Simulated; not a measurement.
Geometry relaxation, with input and output: CH4AlClO

CH4AlClO, computed with RKS PBE-D4/def2-SVP.

The input holds or restrains some coordinates. It belongs to a series of runs on one base structure; here: pulled along the bonds that form and break, towards end A.

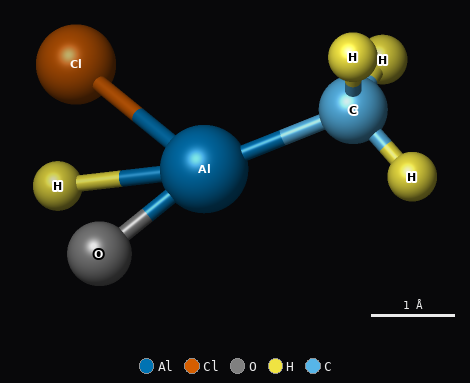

Figure 1. The input geometry (ball-and-stick view, seen at a tilt). Sticks mark near contacts.

**The input**
```yaml
crystal:
  periodic: [false, false, false]
  atoms:
    - { symbol: Al, position_ang: [-0.46, -0.0135, -0.4237] }
    - { symbol: Cl, position_ang: [1.1213, -0.8888, -2.296] }
    - { symbol: O, position_ang: [-1.5848, -0.0766, -1.6046] }
    - { symbol: H, position_ang: [-0.5912, -0.4892, -2.2825] }
    - { symbol: C, position_ang: [0.2703, 0.3182, 1.3847] }
    - { symbol: H, position_ang: [1.1512, -0.3024, 1.5603] }
    - { symbol: H, position_ang: [0.5682, 1.3618, 1.5096] }
    - { symbol: H, position_ang: [-0.475, 0.0905, 2.1522] }
basis:
  gaussian: { orbitals: def2-SVP }
hamiltonian:
  xc: pbe
  dispersion: d4
relax:
  f_tol: 0.15
  max_steps: 25
  restrain:
    - { distance: [3, 1], at: 2.63, k: 30.0 }
    - { distance: [0, 1], at: 2.23, k: 30.0 }
    - { distance: [3, 2], at: 0.97, k: 30.0 }
```

Launched with:
```bash
dft run input.yaml --threads 2 --pin off --max-ram 3072MiB --backend cpu --events-out ev --progress --plain --runs-dir out
```

**The program's output**
```
The last accepted step is kept in [file] (removed where the run ends without a failure and the disk answers)
Engine: dft, aarch64-unknown-linux-gnu
Functional definition: PBE
  parameter kappa = 0.804
  parameter beta = 0.06672455060314922
  exchange = pbe_x(kappa = kappa, mu = beta*pi^2/3)
  correlation = pbe_c(beta = beta)
921 factors; their error is unknown
mean field evaluation 1: about -22234.4136 eV, gradient 8.3e1 eV
mean field evaluation 2: about -22114.9652 eV, gradient 2.0e2 eV
mean field evaluation 4: about -22248.9212 eV, gradient 1.1e1 eV
mean field evaluation 8: about -22249.2855 eV, gradient 2.3e-1 eV
mean field evaluation 16: about -22249.2429 eV, gradient 3.1e-4 eV
mean field -22249.24289904 eV, -817.6445954611 hartree, gradient 5.7e-5 eV, S^2 0.000000; 0 other end points of the search recorded, 0 dependent functions left out
the calculation of the forces begins
reference -22249.24293619 eV, -817.6445968266 hartree; 24, 24 occupied and 60, 60 virtual orbitals, 921 factors
relax step   1: F+E_penalty+E_count = -22249.37886361 eV  Δ(F+E_penalty+E_count) = +0.000e0 eV  max|allowed force component| = 2.696e0 eV/Å  E_restraint = 14.83542357 eV  max|allowed force component, restraints' pulls added| = 3.470e1 eV/Å  Δτ_max = 0.0000 Å  (27 SCF iters, accepted)
  distance H 3 - Cl 1 = 1.7586 Å
  distance Al 0 - Cl 1 = 2.6023 Å
  distance H 3 - O 2 = 1.2716 Å
these checks for a lower state are left out or cut short: starts, cluster_reference, orbital_swaps, neighbouring_geometries, increment
921 factors; their error is unknown
mean field -22249.99786709 eV, -817.6723400252 hartree, gradient 1.4e-5 eV, S^2 0.000000; 0 other end points of the search recorded, 0 dependent functions left out
the calculation of the forces begins
reference -22249.99790392 eV, -817.6723413790 hartree; 24, 24 occupied and 60, 60 virtual orbitals, 921 factors
relax step   2: F+E_penalty+E_count = -22250.13259994 eV  Δ(F+E_penalty+E_count) = -7.537e-1 eV  max|allowed force component| = 3.238e0 eV/Å  E_restraint = 6.30973865 eV  max|allowed force component, restraints' pulls added| = 2.158e1 eV/Å  Δτ_max = 0.1948 Å  (34 SCF iters, accepted)
  distance H 3 - Cl 1 = 2.0603 Å
  distance Al 0 - Cl 1 = 2.5140 Å
  distance H 3 - O 2 = 1.0939 Å
these checks for a lower state are left out or cut short: starts, cluster_reference, orbital_swaps, neighbouring_geometries, increment
921 factors; their error is unknown
mean field evaluation 32: about -22250.5828 eV, gradient 3.9e-4 eV
mean field -22250.58276479 eV, -817.6938346194 hartree, gradient 1.4e-5 eV, S^2 0.000000; 0 other end points of the search recorded, 0 dependent functions left out
the calculation of the forces begins
reference -22250.58280139 eV, -817.6938359645 hartree; 24, 24 occupied and 60, 60 virtual orbitals, 921 factors
relax step   3: F+E_penalty+E_count = -22250.71788957 eV  Δ(F+E_penalty+E_count) = -5.853e-1 eV  max|allowed force component| = 2.282e0 eV/Å  E_restraint = 1.54916801 eV  max|allowed force component, restraints' pulls added| = 7.416e0 eV/Å  Δτ_max = 0.1949 Å  (33 SCF iters, accepted)
  distance H 3 - Cl 1 = 2.3486 Å
  distance Al 0 - Cl 1 = 2.3842 Å
  distance H 3 - O 2 = 0.9513 Å
these checks for a lower state are left out or cut short: starts, cluster_reference, orbital_swaps, neighbouring_geometries, increment
921 factors; their error is unknown
mean field -22251.11849030 eV, -817.7135221688 hartree, gradient 2.0e-5 eV, S^2 0.000000; 0 other end points of the search recorded, 0 dependent functions left out
the calculation of the forces begins
reference -22251.11852632 eV, -817.7135234924 hartree; 24, 24 occupied and 60, 60 virtual orbitals, 921 factors
relax step   4: F+E_penalty+E_count = -22251.25646336 eV  Δ(F+E_penalty+E_count) = -5.386e-1 eV  max|allowed force component| = 1.049e0 eV/Å  E_restraint = 0.01596422 eV  max|allowed force component, restraints' pulls added| = 1.440e0 eV/Å  Δτ_max = 0.1951 Å  (34 SCF iters, accepted)
  distance H 3 - Cl 1 = 2.6303 Å
  distance Al 0 - Cl 1 = 2.2129 Å
  distance H 3 - O 2 = 0.9978 Å
these checks for a lower state are left out or cut short: starts, cluster_reference, orbital_swaps, neighbouring_geometries, increment
921 factors; their error is unknown
mean field -22251.17443034 eV, -817.7155779274 hartree, gradient 6.4e-6 eV, S^2 0.000000; 0 other end points of the search recorded, 0 dependent functions left out
the calculation of the forces begins
reference -22251.17446658 eV, -817.7155792589 hartree; 24, 24 occupied and 60, 60 virtual orbitals, 921 factors
relax step   5: F+E_penalty+E_count = -22251.31469489 eV  Δ(F+E_penalty+E_count) = -5.823e-2 eV  max|allowed force component| = 1.071e0 eV/Å  E_restraint = 0.01298513 eV  max|allowed force component, restraints' pulls added| = 5.780e-1 eV/Å  Δτ_max = 0.1664 Å  (28 SCF iters, accepted)
  distance H 3 - Cl 1 = 2.6392 Å
  distance Al 0 - Cl 1 = 2.2061 Å
  distance H 3 - O 2 = 0.9846 Å
these checks for a lower state are left out or cut short: starts, cluster_reference, orbital_swaps, neighbouring_geometries, increment
921 factors; their error is unknown
mean field -22251.21271923 eV, -817.7169850182 hartree, gradient 2.1e-5 eV, S^2 0.000000; 0 other end points of the search recorded, 0 dependent functions left out
the calculation of the forces begins
reference -22251.21275550 eV, -817.7169863510 hartree; 24, 24 occupied and 60, 60 virtual orbitals, 921 factors
relax step   6: F+E_penalty+E_count = -22251.35263570 eV  Δ(F+E_penalty+E_count) = -3.794e-2 eV  max|allowed force component| = 7.646e-1 eV/Å  E_restraint = 0.02679024 eV  max|allowed force component, restraints' pulls added| = 8.989e-1 eV/Å  Δτ_max = 0.0909 Å  (27 SCF iters, accepted)
  distance H 3 - Cl 1 = 2.6468 Å
  distance Al 0 - Cl 1 = 2.1969 Å
  distance H 3 - O 2 = 0.9901 Å
these checks for a lower state are left out or cut short: starts, cluster_reference, orbital_swaps, neighbouring_geometries, increment
921 factors; their error is unknown
mean field -22251.21922935 eV, -817.7172242603 hartree, gradient 8.5e-6 eV, S^2 0.000000; 0 other end points of the search recorded, 0 dependent functions left out
the calculation of the forces begins
reference -22251.21926544 eV, -817.7172255866 hartree; 24, 24 occupied and 60, 60 virtual orbitals, 921 factors
relax step   7: F+E_penalty+E_count = -22251.35880022 eV  Δ(F+E_penalty+E_count) = -6.165e-3 eV  max|allowed force component| = 7.126e-1 eV/Å  E_restraint = 0.02721640 eV  max|allowed force component, restraints' pulls added| = 1.196e0 eV/Å  Δτ_max = 0.0922 Å  (27 SCF iters, accepted)
  distance H 3 - Cl 1 = 2.6421 Å
  distance Al 0 - Cl 1 = 2.1988 Å
  distance H 3 - O 2 = 0.9964 Å
these checks for a lower state are left out or cut short: starts, cluster_reference, orbital_swaps, neighbouring_geometries, increment
921 factors; their error is unknown
mean field evaluation 64: about -22251.2563 eV, gradient 2.6e0 eV
mean field -22251.23077861 eV, -817.7176486881 hartree, gradient 2.3e-5 eV, S^2 0.000000; 0 other end points of the search recorded, 0 dependent functions left out
the calculation of the forces begins
reference -22251.23081474 eV, -817.7176500158 hartree; 24, 24 occupied and 60, 60 virtual orbitals, 921 factors
relax step   8: F+E_penalty+E_count = -22251.37028934 eV  Δ(F+E_penalty+E_count) = -1.149e-2 eV  max|allowed force component| = 7.110e-1 eV/Å  E_restraint = 0.01950074 eV  max|allowed force component, restraints' pulls added| = 4.501e-2 eV/Å  Δτ_max = 0.0501 Å  (28 SCF iters, accepted)
  distance H 3 - Cl 1 = 2.6464 Å
  distance Al 0 - Cl 1 = 2.1987 Å
  distance H 3 - O 2 = 0.9771 Å
```

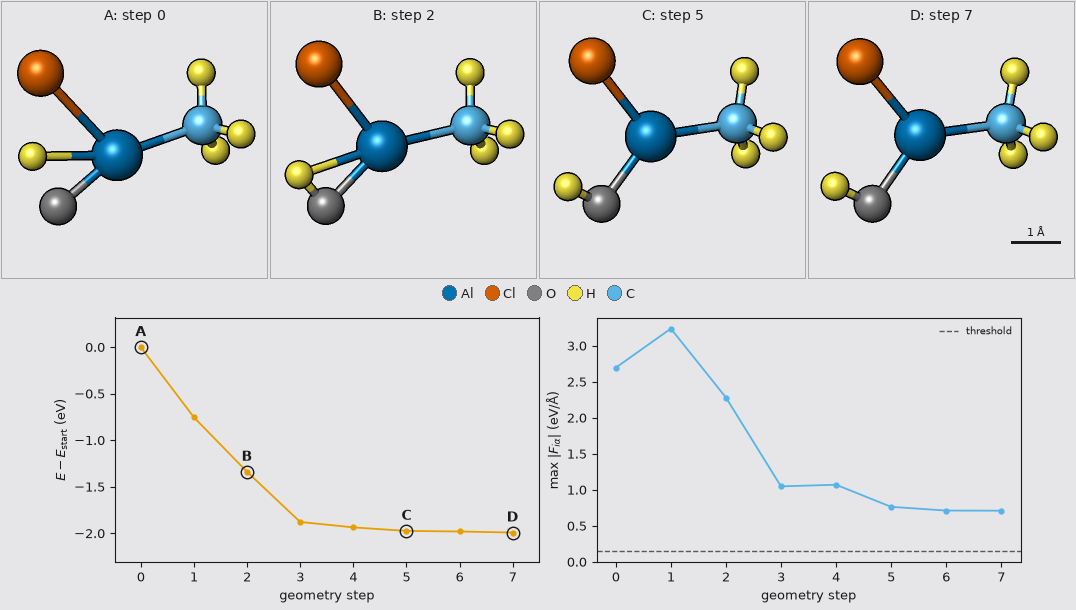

Figure 2. Frames of the restrained relaxation (ball-and-stick view, seen at a tilt) above the curves, on which the letters mark them (the first geometry is step 0 here and step 1 in the log).

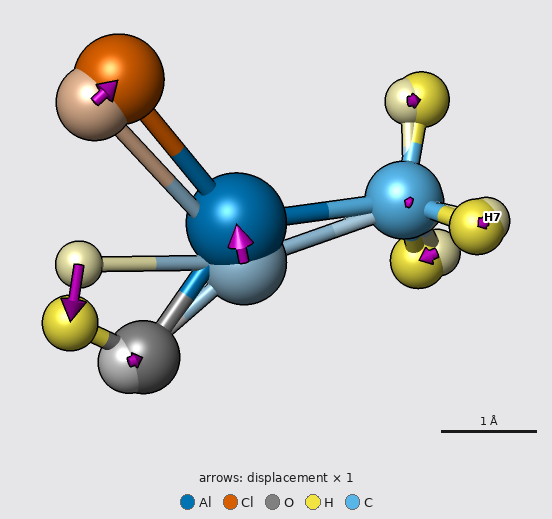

Figure 3. Start (faint) and end (solid) with the displacements as pink arrows, at true length (ball-and-stick view, seen at a tilt). The two geometries are laid on each other by the best rigid fit. The atom that moves furthest after the best rigid fit is H4 (0.63 Å). Largest moves by element: H 0.63 Å, Al 0.44 Å, Cl 0.36 Å, O 0.17 Å, C 0.09 Å. Among the contacts that change: Al1–Cl2 2.602 → 2.199 Å, O3–H4 1.272 → 0.977 Å, Al1–H4 1.923 → 2.128 Å, Al1–O3 1.632 → 1.723 Å. New bonds form: O3–H4 (1.27 → 0.98 Å). Among the angles that change: O3–Al1–C5 157.3° → 130.2°, Cl2–Al1–O3 83.4° → 102.2°, Cl2–Al1–C5 119.3° → 127.5°. After 7 geometry steps the energy has fallen by 1.991 eV. Largest force component: 2.7 eV/Å at the start, 0.71 eV/Å at the end. (Atoms are counted from 1 in the order of the input.)

```
921 factors; their error is unknown
mean field -22251.23077861 eV, -817.7176486881 hartree, gradient 2.3e-5 eV, S^2 0.000000; 1 other end points of the search recorded, 0 dependent functions left out
the calculation of the forces begins
reference -22251.23081474 eV, -817.7176500158 hartree; 24, 24 occupied and 60, 60 virtual orbitals, 921 factors
Total energy: -22251.37032547 eV, -817.7227769405 hartree
Atom 0 at    -0.059832    -0.156591    -0.544906 Å, force     0.629615    -0.329055    -0.655984 eV/Å
Atom 1 at     1.372307    -0.887154    -2.044750 Å, force    -0.159977     0.223105     0.710986 eV/Å
Atom 2 at    -1.517205    -0.043224    -1.456425 Å, force    -0.061256     0.071381     0.237169 eV/Å
Atom 3 at    -1.200754    -0.339258    -2.332232 Å, force    -0.397016     0.028841    -0.258945 eV/Å
Atom 4 at     0.293820     0.277946     1.311996 Å, force     0.024755    -0.000615     0.024909 eV/Å
Atom 5 at     1.179956    -0.265243     1.699245 Å, force    -0.029346    -0.002770    -0.018983 eV/Å
Atom 6 at     0.506791     1.363977     1.403927 Å, force    -0.012099     0.004491     0.001649 eV/Å
Atom 7 at    -0.575083     0.049547     1.963146 Å, force     0.005323     0.004622    -0.040802 eV/Å
Dipole moment:     0.020887     0.092304     0.347690 e Å
```

**Trajectory as extended XYZ (Å, eV, eV/Å), 8 frames, from step=1 to step=8**
```
8
Properties=species:S:1:pos:R:3:forces:R:3 step=1 energy=-22249.37886
Al   -0.4600   -0.0135   -0.4237    2.6958  -0.2844   1.1075
Cl    1.1213   -0.8888   -2.2960   -0.6566   0.4600   1.1226
O    -1.5848   -0.0766   -1.6046    0.4532  -0.8194  -2.6000
H    -0.5912   -0.4892   -2.2825   -2.1719   0.7309   0.8533
C     0.2703    0.3182    1.3847   -0.4968  -0.1503  -0.7753
H     1.1512   -0.3024    1.5603    0.4239  -0.3708  -0.0102
H     0.5682    1.3618    1.5096    0.1228   0.5589  -0.0419
H    -0.4750    0.0905    2.1522   -0.3705  -0.1247   0.3439
8
Properties=species:S:1:pos:R:3:forces:R:3 step=2 energy=-22250.13260
Al   -0.3836   -0.0466   -0.4818    3.2381  -0.4023   1.1363
Cl    1.2294   -0.8917   -2.2151   -0.9420   0.6220   1.4754
O    -1.5781   -0.0827   -1.6210    0.3027  -0.7178  -2.3617
H    -0.7806   -0.4439   -2.2769   -2.1983   0.6453   0.5189
C     0.2682    0.3156    1.3744   -0.5166  -0.1329  -0.7233
H     1.1539   -0.3049    1.5601    0.3011  -0.2599  -0.0299
H     0.5685    1.3648    1.5080    0.0628   0.3379  -0.1121
H    -0.4777    0.0894    2.1523   -0.2479  -0.0924   0.0964
8
Properties=species:S:1:pos:R:3:forces:R:3 step=3 energy=-22250.71789
Al   -0.2815   -0.0845   -0.5364    2.2820  -0.3777   0.4295
Cl    1.3211   -0.8842   -2.1100   -1.0225   0.6332   1.4444
O    -1.5782   -0.0868   -1.6361   -1.4053   0.6760   1.3192
H    -0.9707   -0.4051   -2.2954    0.4628  -0.7045  -2.2006
C     0.2642    0.3129    1.3636   -0.2951  -0.1592  -0.6962
H     1.1567   -0.3073    1.5588    0.1560  -0.1165   0.0034
H     0.5690    1.3672    1.5046    0.0056   0.1310  -0.1716
H    -0.4805    0.0878    2.1508   -0.1834  -0.0824  -0.1281
8
Properties=species:S:1:pos:R:3:forces:R:3 step=4 energy=-22251.25646
Al   -0.1706   -0.1176   -0.5723    0.4664  -0.1092  -0.0325
Cl    1.4071   -0.8559   -1.9371   -0.5008   0.3117   0.6884
O    -1.6106   -0.0615   -1.5694    1.0485  -0.2486  -0.0362
H    -1.1423   -0.3904   -2.3868   -0.8497   0.2388   0.1675
C     0.2732    0.2996    1.3310   -0.1111  -0.1230  -0.4242
H     1.1698   -0.3131    1.5597    0.0346   0.0064   0.0457
H     0.5674    1.3625    1.4712   -0.0180  -0.0276  -0.1530
H    -0.4940    0.0762    2.1038   -0.0699  -0.0486  -0.2556
8
Properties=species:S:1:pos:R:3:forces:R:3 step=5 energy=-22251.31470
Al   -0.1510   -0.2094   -0.5035    1.0711  -0.1776  -0.8706
Cl    1.3690   -0.8734   -1.9580   -0.2871   0.1270   0.6513
O    -1.5470   -0.0254   -1.5039    0.0366  -0.0692   0.1415
H    -1.1741   -0.3022   -2.3720   -0.4408   0.1282   0.0317
C     0.3213    0.2624    1.3227   -0.2395   0.0073  -0.1147
H     1.2401   -0.2462    1.6949   -0.2595   0.0552  -0.1102
H     0.4905    1.3635    1.3490   -0.0198  -0.1247   0.0570
H    -0.5487    0.0307    1.9708    0.1390   0.0538   0.2141
8
Properties=species:S:1:pos:R:3:forces:R:3 step=6 energy=-22251.35264
Al   -0.0969   -0.1680   -0.5337    0.7646  -0.4619  -0.5247
Cl    1.3735   -0.9002   -1.9924   -0.1724   0.2643   0.6398
O    -1.5451   -0.1043   -1.4589    0.1001   0.1480  -0.3487
H    -1.1671   -0.2563   -2.3613   -0.6338   0.0117   0.2472
C     0.2951    0.2740    1.3142   -0.0911   0.0766  -0.0490
H     1.1995   -0.2641    1.6648   -0.0484   0.0352   0.0209
H     0.4966    1.3665    1.3749    0.0243  -0.0652   0.0470
H    -0.5555    0.0524    1.9924    0.0566  -0.0087  -0.0327
8
Properties=species:S:1:pos:R:3:forces:R:3 step=7 energy=-22251.35880
Al   -0.0879   -0.1557   -0.5438    0.6315  -0.2719  -0.5161
Cl    1.3840   -0.8846   -2.0057   -0.2351   0.2229   0.6809
O    -1.5368   -0.0311   -1.4704    0.3045  -0.2285  -0.5015
H    -1.1802   -0.3462   -2.3458   -0.7126   0.2914   0.4089
C     0.2859    0.2774    1.3132   -0.0432   0.0340  -0.0608
H     1.1845   -0.2741    1.6502    0.0450  -0.0013   0.0638
H     0.5032    1.3637    1.3996    0.0203  -0.0227   0.0015
H    -0.5527    0.0506    2.0028   -0.0104  -0.0240  -0.0766
8
Properties=species:S:1:pos:R:3:forces:R:3 step=8 energy=-22251.37029
Al   -0.0598   -0.1566   -0.5449    0.6296  -0.3291  -0.6560
Cl    1.3723   -0.8872   -2.0448   -0.1600   0.2231   0.7110
O    -1.5172   -0.0432   -1.4564   -0.0613   0.0714   0.2372
H    -1.2008   -0.3393   -2.3322   -0.3970   0.0288  -0.2589
C     0.2938    0.2779    1.3120    0.0248  -0.0006   0.0249
H     1.1800   -0.2652    1.6992   -0.0293  -0.0028  -0.0190
H     0.5068    1.3640    1.4039   -0.0121   0.0045   0.0016
H    -0.5751    0.0495    1.9631    0.0053   0.0046  -0.0408
```

**Key numbers**

| quantity | value |
| --- | --- |
| outcome | converged under the restraints of the input |
| total energy | −22251.3703 eV |
| mean-field energy | −22251.2308 eV |
| largest force (length of the vector) at the end, held atoms and coordinates included | 0.967 eV/Å |
| hardware | 2 threads of Arm Neoverse V1, 24 GiB of memory available, shared host |
| wall time | 15 s (CPU time 28 s) |
| peak memory | 0.14 GiB |
